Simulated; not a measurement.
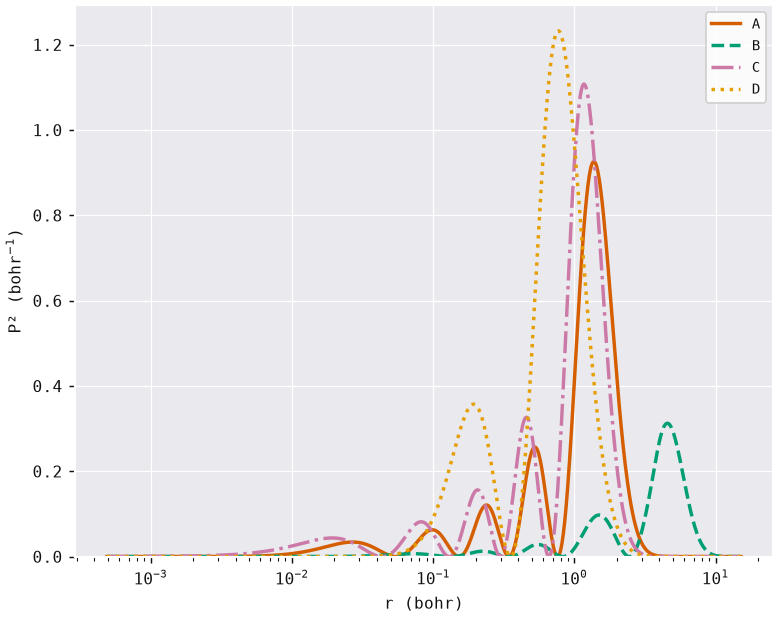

No³⁺ (Z = 102, 99 electrons) in the configuration [Rn] 5f12 7d1 (open shells shared over both j by 2j + 1). Method: Dirac Kohn-Sham, BLYP, spin-unpolarised, spherical densities, finite nucleus; computed with the in-house radial solver.

The plot shows the radial probability densities P² (large components) of 6p3/2, 7d3/2, 5f5/2 and 6p1/2.

**Which curve belongs to which orbital?**

A is 6p3/2; B is 7d3/2; C is 6p1/2; D is 5f5/2. 5f5/2: outer maximum at 0.769 bohr, ⟨r⟩ = 0.965 bohr, 1 node, eigenvalue −48.3 eV; 6p1/2: outer maximum at 1.17 bohr, ⟨r⟩ = 1.30 bohr, 4 nodes, eigenvalue −77.5 eV; 6p3/2: outer maximum at 1.37 bohr, ⟨r⟩ = 1.54 bohr, 4 nodes, eigenvalue −58.7 eV; 7d3/2: outer maximum at 4.55 bohr, ⟨r⟩ = 4.78 bohr, 4 nodes, eigenvalue −13.4 eV.

The run behind this took 0.36 s (wall time) on one thread (processor not recorded).
